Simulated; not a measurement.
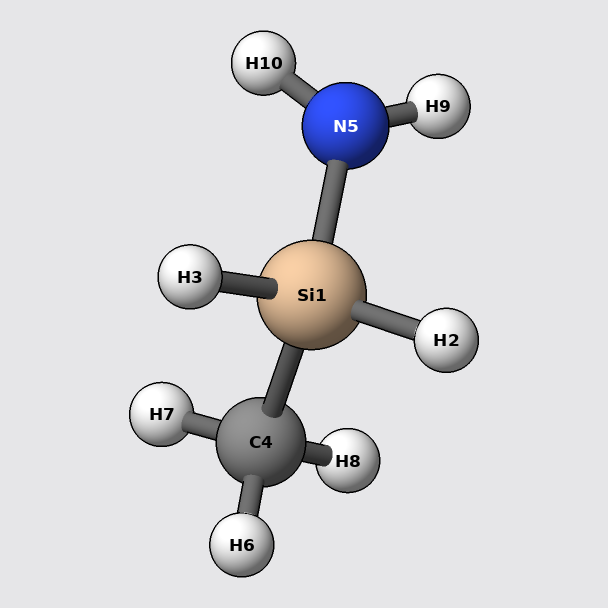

The questions are on Mulliken charges. Computed geometry: PBE0-D4/def2-TZVP optimisation. Level of theory: RKS PBE0-D4/def2-TZVP.

List the Mulliken charges.

```tsv
atom	value (e)
Si1	0.35
H2	−0.04
H3	−0.04
C4	−0.48
N5	−0.64
H6	0.13
H7	0.13
H8	0.13
H9	0.24
H10	0.24
```

Mulliken values depend strongly on the basis set and can even reverse the polarity of a bond.

The PBE0-D4/def2-TZVP relaxation behind this (10 atoms in its input) needed 42 s (wall time) on 4 threads of AMD EPYC. The host was shared, so the time is rough. The program was a development build.
